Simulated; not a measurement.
# LiAlF₄: crystal structure

LiAlF₄ in the orthorhombic space group Pmmm, with a = 3.510 Å, b = 3.675 Å and c = 6.032 Å. The picture shows the structure after relaxing cell and atoms with PBEsol.

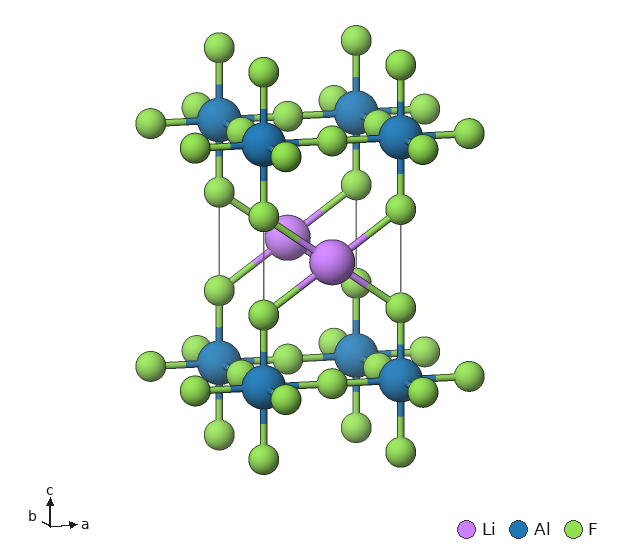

Atoms beyond the cell are drawn where they complete the neighbours of those inside.

Each Li has four F neighbours, 2.14 Å away. Around each Al lie six F, at the corners of an octahedron, 1.75–1.84 Å away. The AlF₆ octahedra share corners with one another. Taken together, the bonds run through the whole crystal in three dimensions.

The conventional cell holds 1 formula unit in 77.8 Å³, which makes a density of 2.35 g/cm³. The structure was constructed for the calculation and doesn't come from an experiment.

The run (cell relaxation, PBEsol, LiAlF4, 12 atoms, k-mesh 6×4×4, cutoff 420 eV) took 38 s on 8 threads of Arm Neoverse V1, shared host.
